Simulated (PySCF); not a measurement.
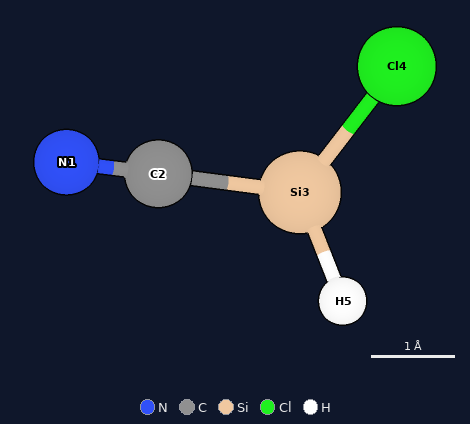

Fig. 1: The input geometry (ball-and-stick view, seen on its broad side; atoms are numbered from 1 in the order of the input). Bond lengths as drawn: Cl–Si 2.03 Å, C–N 1.15 Å, C–Si 1.83 Å and H–Si 1.48 Å.

Excited-state calculation of CHClNSi

CHClNSi, multiplicity 2, SMILES N#C[SiH]Cl, computed with TDA (r2SCAN)/def2-SVP, UKS (PySCF 2.14.0).

The geometry comes from this level: PBE0-D4/def2-TZVP.

## Input (input.py)
```python
from pyscf import gto, dft, tdscf

system = gto.M(
    atom=[
    ('N', (-1.370200, 0.130500, -1.827500)),
    ('C', (-0.756100, 0.007500, -0.858000)),
    ('Si', (0.105400, -0.310100, 0.730000)),
    ('Cl', (2.040100, -0.810700, 0.347000)),
    ('H', (0.030700, 0.909000, 1.567100)),
],
    verbose=3,
    spin=1,
    basis='def2-svp',
    max_memory=1860,
)

ks = dft.UKS(system)
ks.xc = 'r2scan'
ks.grids.level = 4
ks.conv_tol = 1e-10
ks.kernel()
if not ks.converged:
    ks = ks.newton().run(ks.mo_coeff, ks.mo_occ)

energy = ks.e_tot
print(f'total energy: {energy:.8f} hartree')

td = tdscf.TDA(ks)
td.nstates = 3
td.kernel()
td.analyze()
roots = td.e * 27.211386
osc = td.oscillator_strength()
print('state   eV      nm      f')
for i, (w, f) in enumerate(zip(roots, osc), 1):
    print('%3d %9.4f %8.1f %9.5f' % (i, w, 1239.842 / w, f))
```

Run on 1 thread of Arm Neoverse V2, 24 GiB of memory available, shared host.

Launched with:
```bash
OMP_NUM_THREADS=1 python input.py
```

## The program's output
```
WARN: HOMO -0.19133801580689 >= LUMO -0.191338015806893

converged SCF energy = -842.720388383951  <S^2> = 0.75431805  2S+1 = 2.0043134
total energy: -842.72038838 hartree
Excitation energies (eV)
[4.231521   4.51523346 4.84824402]

** Excitation energies and oscillator strengths **
state   eV      nm      f
  1    4.2315    293.0   0.01375
  2    4.5152    274.6   0.00279
  3    4.8482    255.7   0.01157
```

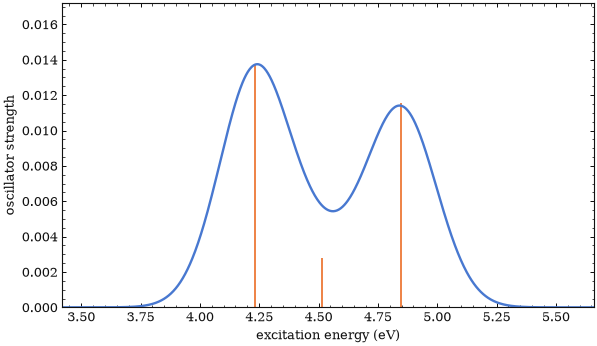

Fig. 2: Computed excitations as sticks (degenerate states added up, dark ones marked on the axis), with a Gaussian envelope of 0.35 eV full width at half maximum, scaled to the tallest. Of the 3 states the lowest lies at 4.23 eV (f = 0.014); the strongest line is at 4.23 eV, or 293 nm (f = 0.014).

## Summary

```csv
quantity,value
outcome,converged
total energy,−842.720388 hartree
basis functions,69
⟨S²⟩,0.754
dipole moment,2.88 D
lowest excitation,4.23 eV
wall time,4.4 min
peak memory,0.57 GiB
```
